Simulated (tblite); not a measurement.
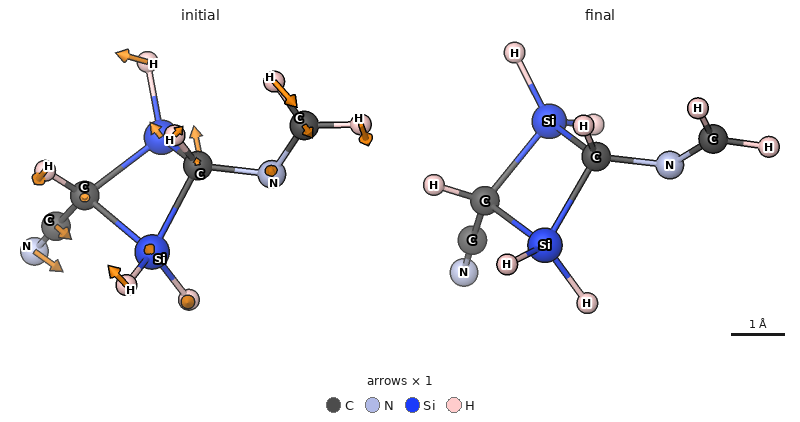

The structure of C$_{4}$H$_{8}$N$_{2}$Si$_{2}$ before (left) and after (right) a relaxation, at one scale. The orange arrows give the displacements, at their true length.

The picture is a ball-and-stick view, seen from a free direction.

The calculation used GFN2-xTB geometry optimisation, gas phase (tblite 0.8.0). 

Question: Summarise the run.

Answer: The energy falls by 0.648 eV in 110 geometry steps. An H atom moves most after the best rigid fit: 0.77 Å. By element the largest moves are H 0.77 Å, N 0.70 Å, C 0.44 Å, Si 0.38 Å. Among the contacts that change: C–Si 1.863 → 1.938 Å, C–Si 1.884 → 1.940 Å, C–C 1.450 → 1.412 Å, C–N 1.291 → 1.255 Å. Among the angles between lasting bonds that change: C–C–H 115.4° → 108.2°, Si–C–Si 85.2° → 91.7°, Si–C–C 109.7° → 116.1°. Among other motions, torsion angles change about C–N by about 25°, C–Si by about 25°, C–Si by about 20°. The run took 1.6 s on 1 thread of Arm Neoverse N1 (shared host).
